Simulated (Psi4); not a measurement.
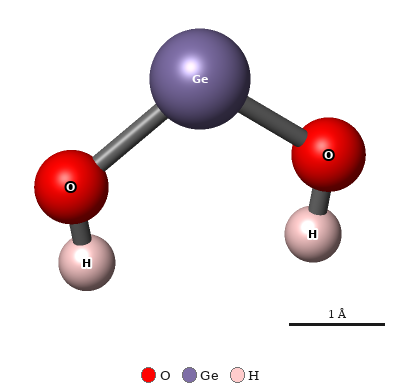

The structure as given in the input (ball-and-stick view, seen at a tilt). Sticks mark near contacts.

Single-point calculation, with input and output: GeH2O2

System: GeH2O2, multiplicity 3, SMILES [OH][Ge][OH].
Method: B2PLYP/def2-SVPD, UKS (Psi4 1.11).

The geometry is that of the parent species in another charge or spin state. The geometry comes from this level: PBE0-D4/def2-TZVP.

Input file (run.py)
```python
import numpy as np
from ase.calculators.psi4 import Psi4
from ase.io import read

a = read('geh2o2.xyz')
calc = Psi4(atoms=a, method='b2plyp', basis='def2-SVPD', memory='1600MB', num_threads=1, charge=0, multiplicity=3, label='calc', reference='uks')
calc.psi4.set_options({'puream': True, 'e_convergence': 1e-09, 'd_convergence': 1e-08, 'scf_type': 'pk', 'dft_radial_points': 99, 'dft_spherical_points': 590, 'num_frozen_docc': 11, 'maxiter': 200})
a.calc = calc

print(f'energy: {a.get_potential_energy():.6f} eV')
```

File geh2o2.xyz
```
5
GeH2O2
O     -1.341000    -0.099500    -0.377400
Ge    -0.316400    -0.895800     0.855300
O      1.281900    -0.142300     0.570200
H     -0.940900     0.550800    -0.961500
H      1.366400     0.513200    -0.127900
```

Hardware: 1 thread of Intel Xeon (Granite Rapids), 64 GiB of memory available, shared host.

Launch command:
```bash
python run.py
```

The program's output
```
=> Loading Basis Set <=

    Name: DEF2-SVPD
    Role: ORBITAL
    Keyword: BASIS

         ---------------------------------------------------------
                                   SCF
                              UKS Reference
                        1 Threads,   1525 MiB Core
         ---------------------------------------------------------

  ==> Geometry <==

    Molecular point group: c1
    Full point group: C1

    Geometry (in Angstrom), charge = 0, multiplicity = 3:

       Center              X                  Y                   Z               Mass
    ------------   -----------------  -----------------  -----------------  -----------------
         O           -1.119505781643     0.539951248061    -0.981612898473    15.994914619570
         GE          -0.094905781643    -0.256348751939     0.251087101527    73.921177761000
         O            1.503394218357     0.497151248061    -0.034012898473    15.994914619570
         H           -0.719405781643     1.190251248061    -1.565712898473     1.007825032230
         H            1.587894218357     1.152651248061    -0.732112898473     1.007825032230

  Running in c1 symmetry.

  Rotational constants: A =      0.49551  B =      0.25836  C =      0.16982 [cm^-1]
  Rotational constants: A =  14855.11766  B =   7745.41471  C =   5090.98860 [MHz]
  Nuclear repulsion =  189.662083617986980

  Charge       = 0
  Multiplicity = 3
  Electrons    = 50
  Nalpha       = 26
  Nbeta        = 24

  ==> Algorithm <==

  SCF Algorithm Type is PK.
  DIIS enabled.
  MOM disabled.
  Fractional occupation disabled.
  Guess Type is SAD.
  Energy threshold   = 1.00e-09
  Density threshold  = 1.00e-08
  Integral threshold = 1.00e-12

  ==> Primary Basis <==

  Basis Set: DEF2-SVPD
    Blend: DEF2-SVPD
    Number of shells: 40
    Number of basis functions: 100
    Number of Cartesian functions: 108
    Spherical Harmonics?: true
    Max angular momentum: 2

  ==> DFT Potential <==

   => LibXC <=

    Version 7.1.2

   => Composite Functional: B2PLYP <=

    B2PLYP Double Hybrid Exchange-Correlation Functional

    Deriv               =              1
    GGA                 =           TRUE
    Meta                =          FALSE

    Exchange Hybrid     =           TRUE
    MP2 Hybrid          =           TRUE

   => Exchange Functionals <=

    0.4700     XC_GGA_X_B88

   => Exact (HF) Exchange <=

    0.5300               HF

   => Correlation Functionals <=

    0.7300     XC_GGA_C_LYP

   => MP2 Correlation <=

    0.2700       MP2

   => LibXC Density Thresholds  <==

    XC_GGA_C_LYP:  1.00E-14
    XC_GGA_X_B88:  1.00E-15

   => Molecular Quadrature <=

    Radial Scheme          =       TREUTLER
    Pruning Scheme         =           NONE
    Nuclear Scheme         =       TREUTLER

    Blocking Scheme        =         OCTREE
    BS radius alpha        =              1
    Pruning alpha          =              1
    Radial Points          =             99
    Spherical Points       =            590
    Total Points           =         281344
    Total Blocks           =           2100
    Max Points             =            256
    Max Functions          =             99
    Weights Tolerance      =       1.00E-15

  ==> Integral Setup <==

  Using in-core PK algorithm.
   Calculation information:
      Number of atoms:                   5
      Number of AO shells:              40
      Number of primitives:             74
      Number of atomic orbitals:       108
      Number of basis functions:       100

      Integral cutoff                 1.00e-12
      Number of threads:                 1

  Performing in-core PK
  Using 25507550 doubles for integral storage.
  We computed 328116 shell quartets total.
  Whereas there are 336610 unique shell quartets.

  ==> DiskJK: Disk-Based J/K Matrices <==

    J tasked:                  Yes
    K tasked:                  Yes
    wK tasked:                  No
    Memory [MiB]:              762
    Schwarz Cutoff:          1E-12

  Cached 50.0% of DFT collocation blocks in 0.346 [GiB].

  Minimum eigenvalue in the overlap matrix is 9.9308395396E-04.
  Reciprocal condition number of the overlap matrix is 1.4242365512E-04.
    Using symmetric orthogonalization.

  ==> Pre-Iterations <==

  SCF Guess: Superposition of Atomic Densities via on-the-fly atomic UHF (no occupation information).

   -------------------------
    Irrep   Nso     Nmo
   -------------------------
     A        100     100
   -------------------------
    Total     100     100
   -------------------------

  ==> Iterations <==

                        Total Energy        Delta E     RMS |[F,P]|

   @UKS iter SAD: -2223.39554107194454   -2.22340e+03   0.00000e+00
   @UKS iter   1: -2226.42440736617027   -3.02887e+00   2.24054e-02 ADIIS/DIIS
   @UKS iter   2: -2226.47120515499319   -4.67978e-02   2.55744e-02 ADIIS/DIIS
   @UKS iter   3: -2227.51317236066234   -1.04197e+00   3.91419e-04 ADIIS/DIIS
   @UKS iter   4: -2227.51434333304405   -1.17097e-03   2.45526e-04 ADIIS/DIIS
   @UKS iter   5: -2227.51458817183720   -2.44839e-04   9.47277e-05 DIIS
   @UKS iter   6: -2227.51465059427301   -6.24224e-05   2.47819e-05 DIIS
   @UKS iter   7: -2227.51465730979544   -6.71552e-06   6.95273e-06 DIIS
   @UKS iter   8: -2227.51465839855973   -1.08876e-06   2.22625e-06 DIIS
   @UKS iter   9: -2227.51465850506156   -1.06502e-07   6.40456e-07 DIIS
   @UKS iter  10: -2227.51465851100647   -5.94491e-09   1.92965e-07 DIIS
   @UKS iter  11: -2227.51465851154489   -5.38421e-10   5.12175e-08 DIIS
   @UKS iter  12: -2227.51465851156945   -2.45564e-11   4.53573e-08 DIIS
   @UKS iter  13: -2227.51465851157809   -8.64020e-12   9.56367e-09 DIIS
  Energy and wave function converged.

  ==> Post-Iterations <==

   Electrons on quadrature grid:
      Nalpha   =   25.9999986895 ; deviation = -1.311e-06
      Nbeta    =   23.9999987763 ; deviation = -1.224e-06
      Ntotal   =   49.9999974658 ; deviation = -2.534e-06

   @Spin Contamination Metric:   3.535897098E-03
   @S^2 Expected:                2.000000000E+00
   @S^2 Observed:                2.003535897E+00
   @S   Expected:                1.000000000E+00
   @S   Observed:                1.000000000E+00

    Orbital Energies [Eh]
    ---------------------

    Alpha Occupied:

       1A   -401.476955     2A    -50.795938     3A    -45.150193
       4A    -45.149462     5A    -45.148767     6A    -19.748313
       7A    -19.748285     8A     -6.671946     9A     -4.763824
      10A     -4.763045    11A     -4.762178    12A     -1.447600
      13A     -1.440614    14A     -1.438307    15A     -1.437629
      16A     -1.436944    17A     -1.138317    18A     -1.110638
      19A     -0.666667    20A     -0.594282    21A     -0.497369
      22A     -0.449089    23A     -0.415478    24A     -0.411321
      25A     -0.407067    26A     -0.201724

    Alpha Virtual:

      27A      0.022124    28A      0.029501    29A      0.059541
      30A      0.089180    31A      0.105003    32A      0.138800
      33A      0.141360    34A      0.157029    35A      0.166573
      36A      0.168313    37A      0.191441    38A      0.211391
      39A      0.222111    40A      0.228454    41A      0.266841
      42A      0.268888    43A      0.278337    44A      0.278617
      45A      0.300081    46A      0.368271    47A      0.384412
      48A      0.400287    49A      0.428064    50A      0.454809
      51A      0.462923    52A      0.480254    53A      0.495420
      54A      0.507890    55A      0.545218    56A      0.586386
      57A      0.595442    58A      0.632419    59A      0.634642
      60A      0.647576    61A      0.667447    62A      0.720460
      63A      0.747035    64A      0.749033    65A      0.808174
      66A      0.863164    67A      0.865564    68A      0.887182
      69A      0.909310    70A      1.145565    71A      1.159918
      72A      1.297687    73A      1.322192    74A      1.466481
      75A      1.477951    76A      1.750275    77A      1.769580
      78A      1.792201    79A      1.851138    80A      1.866612
      81A      1.890161    82A      2.011967    83A      2.096537
      84A      2.401606    85A      2.429514    86A      2.608234
      87A      2.616031    88A      2.631335    89A      2.654817
      90A      2.696729    91A      2.959358    92A      2.983467
      93A      3.042257    94A      3.127313    95A      3.159742
      96A      3.163161    97A      3.219097    98A      3.339528
      99A      3.999125   100A      4.062204

    Beta Occupied:

       1A   -401.472746     2A    -50.793024     3A    -45.147377
       4A    -45.146635     5A    -45.145677     6A    -19.741585
       7A    -19.741554     8A     -6.662769     9A     -4.759845
      10A     -4.756502    11A     -4.750429    12A     -1.443708
      13A     -1.436482    14A     -1.431048    15A     -1.429976
      16A     -1.428962    17A     -1.120099    18A     -1.093511
      19A     -0.623146    20A     -0.574899    21A     -0.484880
      22A     -0.420026    23A     -0.394752    24A     -0.390572

    Beta Virtual:

      25A     -0.150830    26A      0.023199    27A      0.029872
      28A      0.054671    29A      0.073140    30A      0.109820
      31A      0.114592    32A      0.142956    33A      0.146911
      34A      0.171622    35A      0.175254    36A      0.175963
      37A      0.193770    38A      0.219061    39A      0.235032
      40A      0.248296    41A      0.271162    42A      0.280592
      43A      0.282227    44A      0.289094    45A      0.302140
      46A      0.374227    47A      0.386483    48A      0.416714
      49A      0.438361    50A      0.465071    51A      0.481735
      52A      0.492370    53A      0.503194    54A      0.528347
      55A      0.568869    56A      0.595604    57A      0.603448
      58A      0.633500    59A      0.657193    60A      0.667100
      61A      0.677073    62A      0.725969    63A      0.767713
      64A      0.788841    65A      0.821039    66A      0.878980
      67A      0.890711    68A      0.898100    69A      0.931376
      70A      1.150519    71A      1.164276    72A      1.310800
      73A      1.336809    74A      1.470142    75A      1.484188
      76A      1.754439    77A      1.777867    78A      1.802185
      79A      1.855108    80A      1.876505    81A      1.892670
      82A      2.019343    83A      2.100727    84A      2.408874
      85A      2.435193    86A      2.635739    87A      2.638429
      88A      2.643807    89A      2.675100    90A      2.712038
      91A      2.973121    92A      2.996964    93A      3.051834
      94A      3.140287    95A      3.169030    96A      3.172232
      97A      3.230060    98A      3.351858    99A      4.005854
     100A      4.068700

    Final Occupation by Irrep:
              A
    DOCC [    24 ]
    SOCC [     2 ]
    NA   [    26 ]
    NB   [    24 ]

  @UKS Final Energy: -2227.51465851157809

   => Energetics <=

    Nuclear Repulsion Energy =            189.6620836179869798
    One-Electron Energy =               -3480.0137426142537151
    Two-Electron Energy =                1109.0176507940407191
    DFT Exchange-Correlation Energy =     -46.1806503093520959
    Empirical Dispersion Energy =           0.0000000000000000
    VV10 Nonlocal Energy =                  0.0000000000000000
    Total Energy =                      -2227.5146585115780908

  UHF NO Occupations:
  HONO-2 :   24  A 1.9994342
  HONO-1 :   25  A 1.0000000
  HONO-0 :   26  A 1.0000000
  LUNO+0 :   27  A 0.0005658
  LUNO+1 :   28  A 0.0005187
  LUNO+2 :   29  A 0.0002504
  LUNO+3 :   30  A 0.0002065

Computation Completed

Properties will be evaluated at   0.000000,   0.000000,   0.000000 [a0]

Properties computed using the SCF density matrix

 Multipole Moments:

 ------------------------------------------------------------------------------------
     Multipole            Electronic (a.u.)      Nuclear  (a.u.)        Total (a.u.)
 ------------------------------------------------------------------------------------

 L = 1.  Multiply by 2.5417464519 to convert [e a0] to [Debye]
 Dipole X            :         -1.6310170            1.7056874            0.0746705
 Dipole Y            :         -4.4042054            4.6044356            0.2002302
 Dipole Z            :          4.3149860           -4.5127509           -0.1977649
 Magnitude           :                                                    0.2911680

 ------------------------------------------------------------------------------------

	total time  =         14 seconds =       0.23 minutes

   => Loading Basis Set <=

    Name: (DEF2-SVPD AUX)
    Role: RIFIT
    Keyword: DF_BASIS_MP2

	 --------------------------------------------------------
	                          DF-MP2
	      2nd-Order Density-Fitted Moller-Plesset Theory
	              UMP2 Wavefunction,   1 Threads

	 --------------------------------------------------------

	 --------------------------------------------------------
	                 NBF =   100, NAUX =   317
	 --------------------------------------------------------
	   CLASS    FOCC     OCC    AOCC    AVIR     VIR    FVIR
	   ALPHA      11      26      15      74      74       0
	    BETA      11      24      13      76      76       0
	 --------------------------------------------------------

	-----------------------------------------------------------
	 ==================> DF-MP2 Energies <====================
	-----------------------------------------------------------
	 Reference Energy          =   -2227.5146585115780908 [Eh]
	 Singles Energy            =      -0.0000000000000000 [Eh]
	 Same-Spin Energy          =      -0.2160354969762927 [Eh]
	 Opposite-Spin Energy      =      -0.5097749053739226 [Eh]
	 Correlation Energy        =      -0.7258104023502152 [Eh]
	 Total Energy              =   -2228.2404689139284528 [Eh]
	-----------------------------------------------------------
	 ================> DF-SCS-MP2 Energies <==================
	-----------------------------------------------------------
	 SCS Same-Spin Scale       =       0.3333333333333333 [-]
	 SCS Opposite-Spin Scale   =       1.2000000000000000 [-]
	 SCS Same-Spin Energy      =      -0.0720118323254309 [Eh]
	 SCS Opposite-Spin Energy  =      -0.6117298864487071 [Eh]
	 SCS Correlation Energy    =      -0.6837417187741379 [Eh]
	 SCS Total Energy          =   -2228.1984002303520356 [Eh]
	-----------------------------------------------------------

    B2PLYP Energy Summary
    ---------------------
    DFT Reference Energy                  = -2227.5146585115780908
    Scaled MP2 Correlation                =    -0.1959688086345581
    @Final double-hybrid DFT total energy = -2227.7106273202125521

	total time  =          0 seconds =       0.00 minutes
```

Standard output
```
energy: -60619.093831 eV
```

Results in brief

- outcome: converged
- total energy: −2227.710627 hartree
- SCF energy: −2227.514659 hartree
- basis functions: 100
- ⟨S²⟩: 2.004
- wall time: 15 s
- peak memory: 0.81 GiB
